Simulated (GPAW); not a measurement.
# Ballistic transport through a Ti chain with one Na atom in line, cheap and dear, part 2 of 2

Wanted: the zero-bias transmission of a Ti chain with one Na atom in line on a ladder of levels, with run times.

GPAW 26.7.0; GPAW LCAO, PAW setups; Landauer transmission from Green's functions with principal layers (ASE), zero bias.

So far, transmission at the Fermi level (one spin): step 2 (GPAW, dzp, PBE, GPAW) 0.844; step 3 (basis szp(dzp), PBE, GPAW) 0.887; step 4 (basis sz(dzp), PBE, GPAW) 0.879; step 5 (RPBE) 0.834.

**8. Mixing 0.02, potential alignment off**

Mixing changes the road to self-consistency, not its end. The mixing history changes the road to self-consistency, not its end. Without the shift, lead and junction are matched by their Fermi levels alone. The SCF mesh sets the Fermi level of the repeated cell.

This step: GPAW LCAO, PAW setups; Landauer transmission from Green's functions with principal layers (ASE), zero bias (GPAW 26.7.0).

File run.py:

```python
import json
import numpy as np
from ase import Atoms
from ase.transport.calculators import TransportCalculator
from gpaw import GPAW, FermiDirac
from gpaw.lcao.tools import get_lcao_hamiltonian
from scipy.linalg import eigh

# The junction with lead layers at both ends, along the third cell vector
device = Atoms(
    ['Ti', 'Ti', 'Ti', 'Ti', 'Ti', 'Ti', 'Ti', 'Na', 'Ti', 'Ti', 'Ti', 'Ti', 'Ti', 'Ti', 'Ti'],
    positions=[
        [4.50000, 4.50000, 1.15000],
        [4.50000, 4.50000, 3.45000],
        [4.50000, 4.50000, 5.75000],
        [4.50000, 4.50000, 8.05000],
        [4.50000, 4.50000, 10.35000],
        [4.50000, 4.50000, 12.65000],
        [4.50000, 4.50000, 14.95000],
        [4.50000, 4.50000, 17.69510],
        [4.50000, 4.50000, 20.44020],
        [4.50000, 4.50000, 22.74020],
        [4.50000, 4.50000, 25.04020],
        [4.50000, 4.50000, 27.34020],
        [4.50000, 4.50000, 29.64020],
        [4.50000, 4.50000, 31.94020],
        [4.50000, 4.50000, 34.24020]],
    cell=[[9.0, 0.0, 0.0], [0.0, 9.0, 0.0], [0.0, 0.0, 35.3902]],
    pbc=True)

# One principal layer of the lead: the first 5 atoms of the device
lead = Atoms(
    ['Ti', 'Ti', 'Ti', 'Ti', 'Ti'],
    positions=[
        [4.50000, 4.50000, 1.15000],
        [4.50000, 4.50000, 3.45000],
        [4.50000, 4.50000, 5.75000],
        [4.50000, 4.50000, 8.05000],
        [4.50000, 4.50000, 10.35000]],
    cell=[[9.0, 0.0, 0.0], [0.0, 9.0, 0.0], [0.0, 0.0, 11.5]],
    pbc=True)

settings = dict(mode='lcao', basis='dzp', xc='PBE', h=0.2,
                occupations=FermiDirac(0.1), maxiter=250,
                mixer=dict(beta=0.02, nmaxold=12, weight=100.0),
                convergence=dict(density=0.0001))
energies = np.arange(-3, 3 + 1e-9, 0.075)
eta = 0.0001
n1, n2 = 1, 1
# k and -k transmit alike, so half of the mesh across the current serves
mesh = [(i, j) for i in range(n1) for j in range(n2) if (i, j) <= (-i % n1, -j % n2)]
weights = np.array([1 if (i, j) == (-i % n1, -j % n2) else 2 for i, j in mesh]) / (n1 * n2)

# [... helper functions left out ...]
fermi_lead = ground_state(lead, (1, 1, 10), 'lead.txt')
fermi_device = ground_state(device, (1, 1, 6), 'device.txt')
# [... loop over the mesh left out, but for ...]
        # Lead and device are aligned by their Fermi levels alone
        shift = 0.0
# [...]
kT = 8.617333e-5 * 300
bias = [0.1, 0.2, 0.5, 1.0, 1.5, 2.0]
# [... integrals and printing left out ...]
```

The run is started by

```console
$ OMP_NUM_THREADS=1 OPENBLAS_NUM_THREADS=1 python run.py
```

The program printed:

```text
basis functions: device 423, principal layer 145
Fermi level: lead -2.0138 eV, device -2.0211 eV; lead shifted by 0.0000 eV
largest coupling past the next layer 1.94e-07 eV, largest misfit of the first layer 0.041 eV
  E-E_F (eV)   T (one spin)  [channel counts left out]
    -3.000    9.6662e-06
    -2.925    9.7887e-06
    -2.850    9.9894e-06
    -2.775    1.0456e-05
    -2.700    1.3120e-05
    -2.625    9.2634e-03
    -2.550    4.3438e-02
    -2.475    7.8340e-02
    -2.400    1.1664e-01
    -2.325    1.5964e-01
    -2.250    2.0808e-01
    -2.175    2.6005e-01
    -2.100    3.1649e-01
    -2.025    3.7346e-01
    -1.950    4.2833e-01
    -1.875    4.7865e-01
[...]
2.475    8.3641e-01
     2.550    8.4170e-01
     2.625    8.4950e-01
     2.700    8.6320e-01
     2.775    8.9296e-01
     2.850    9.9624e-01
     2.925    9.9538e-01
     3.000    9.9359e-01
conductance at 300 K: 0.84478 G0 a cell; thermopower -1.733 uV/K
current from the zero-bias T(E) at 0.1 V: 6.5445 uA
current from the zero-bias T(E) at 0.2 V: 13.084 uA
current from the zero-bias T(E) at 0.5 V: 32.634 uA
current from the zero-bias T(E) at 1.0 V: 64.902 uA
current from the zero-bias T(E) at 1.5 V: 96.749 uA
current from the zero-bias T(E) at 2.0 V: 127.97 uA
```

The job ended after 5.4 min (1 thread of Arm Neoverse V1, shared host; peak memory 1.5 GiB).

Numbers from this step:

| Quantity | Value |
| --- | --- |
| conductance | 0.8448 G₀ |
| largest coupling past the next principal layer | 1.94e-7 eV |
| largest misfit of the first principal layer | 0.04132 eV |
| shift that aligns the lead | 0 eV |
| transmission at the Fermi level (one spin) | 0.8452 |

One spin. Table of transmission, zone mean by energy, zero at the Fermi level:

| energy (eV) | transmission, zone mean |
| --- | --- |
| -3.000 | 9.7e-6 |
| -2.475 | 0.0783 |
| -2.025 | 0.373 |
| -1.500 | 0.642 |
| -0.975 | 0.738 |
| -0.525 | 0.755 |
| 0.000 | 0.845 |
| 0.525 | 0.899 |
| 0.975 | 0.866 |
| 1.500 | 0.849 |
| 2.025 | 0.829 |
| 2.475 | 0.836 |
| 3.000 | 0.994 |

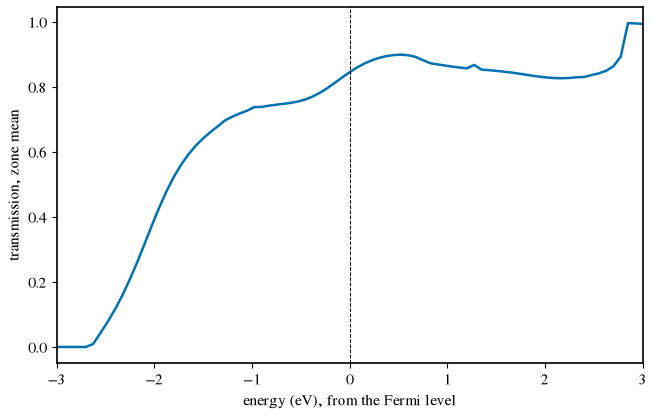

Transmission, zone mean against energy.

Not self-consistent under bias; the bias window is split evenly. Current through one cell, from the zero-bias transmission against bias:

| bias (V) | current through one cell, from the zero-bias transmission (μA) |
| --- | --- |
| 0.100 | 6.54 |
| 0.200 | 13.1 |
| 0.500 | 32.6 |
| 1.000 | 64.9 |
| 1.500 | 96.7 |
| 2.000 | 128 |

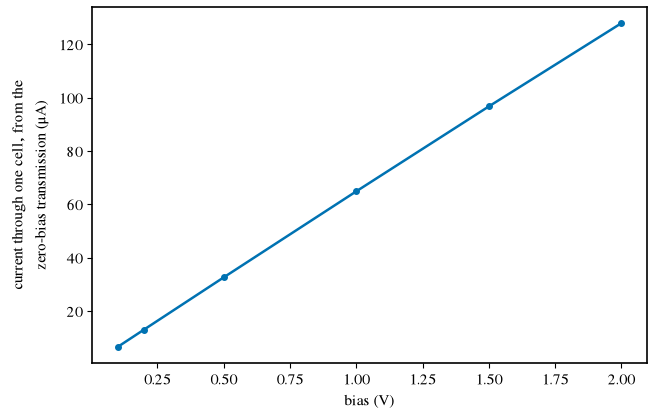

Current through one cell, from the zero-bias transmission, plotted against bias.

The transmission of the three most open eigenchannels by energy, zero at the Fermi level:

| energy (eV) | channel 1 | channel 2 | channel 3 |
| --- | --- | --- | --- |
| -3.000 | 9.7e-6 | 1.9e-12 | 1.9e-12 |
| -2.475 | 0.0783 | 1.0e-5 | 1.8e-12 |
| -2.025 | 0.373 | 1.0e-5 | 1.6e-12 |
| -1.500 | 0.642 | 1.1e-5 | 0 |
| -0.975 | 0.728 | 0.00428 | 0.00290 |
| -0.525 | 0.741 | 0.00728 | 0.00728 |
| 0.000 | 0.821 | 0.0116 | 0.0116 |
| 0.525 | 0.879 | 0.00973 | 0.00973 |
| 0.975 | 0.865 | 6.9e-4 | 1.2e-5 |
| 1.500 | 0.849 | 4.5e-4 | 1.2e-5 |
| 2.025 | 0.828 | 2.5e-4 | 1.2e-5 |
| 2.475 | 0.836 | 1.4e-4 | 1.1e-5 |
| 3.000 | 0.994 | 8.2e-6 | 0 |

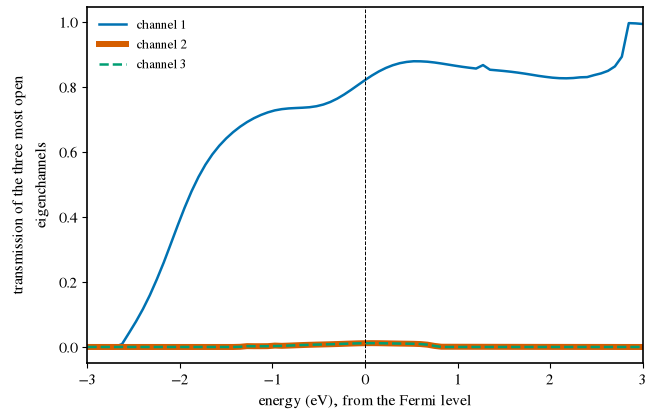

Transmission of the three most open eigenchannels against energy.

The conductance equals that of the dzp run to 0.2 %.

**9. Another change of settings**

A last run, with other settings again.

run.py: that of step 8 with these lines changed.

```diff
@@ -42,5 +42,5 @@
 
-settings = dict(mode='lcao', basis='dzp', xc='PBE', h=0.2,
-                occupations=FermiDirac(0.1), maxiter=250,
-                mixer=dict(beta=0.02, nmaxold=12, weight=100.0),
+settings = dict(mode='lcao', basis='dzp', xc='pbe96', h=0.2,
+                occupations=FermiDirac(0.1), maxiter=50,
+                mixer=dict(beta=0.1, nmaxold=8, weight=100.0),
                 convergence=dict(density=0.0001))
@@ -55,6 +55,6 @@
 fermi_lead = ground_state(lead, (1, 1, 10), 'lead.txt')
-fermi_device = ground_state(device, (1, 1, 6), 'device.txt')
+fermi_device = ground_state(device, (1, 1, 2), 'device.txt')
 # [... loop over the mesh left out, but for ...]
-        # Lead and device are aligned by their Fermi levels alone
-        shift = 0.0
+        # Shift the lead onto the potential of the device's first layer
+        shift = ((H[:, 0, 0] - H0[:, 0, 0]) / S0[0, 0]).real.mean()
 # [...]
```

The program printed:

```text
NameError: Unknown functional: pbe96.
```

Run time: 1 s. Hardware: 1 thread; peak memory 0.1 GiB.

The program refused the input before any cycle.

The program's message: “NameError: Unknown functional: pbe96.”

The change that led to it: xc = "pbe96".

**10. Summary of results**

```yaml
conductance: 0.844 G₀
transmission_at_the_fermi_level_mean_of_the_spins: 0.844
```

What this shows: In the dzp basis the junction conducts 0.844 G₀ at 300 K, with T = 0.844 a spin at the Fermi level; the sz basis reaches that conductance within 10 %. At the Fermi level the three most open eigenchannels pass 0.82, 0.012 and 0.012. Measured against the first run (dzp), the nearest curve is that of dzp-RPBE (r.m.s. 0.026) and the farthest that of szp (0.085). Over the compared runs wall time goes from 109 s (sz) to 240 s (dzp-RPBE), on a shared host. The geometry was built from estimated bond lengths and not relaxed, so the numbers describe this model structure. The run had no spin polarisation, so a magnetic state, which chains and small molecules with open shells often have, wasn't tested. An evenly spaced straight chain is an idealisation: free chains tend to dimerise, zigzag or, where a band edge lies near the Fermi level, turn magnetic. The currents use the zero-bias T(E) throughout, which holds only while the bias is small against the distance to the nearest feature. The thermopower isn't quoted: it samples T(E) farther from the Fermi level than the conductance does, and the energy grid wasn't tested for it.

[Logs are printed without paths, hosts, clocks, repeated set-up lines and the standing remarks that a program may print on its own settings, such as how far it seeks lower states.]

[Hosts, paths, dates, database ids (printed as entryN), source tags and the programs' standing remarks are cut or masked in the printed files.]
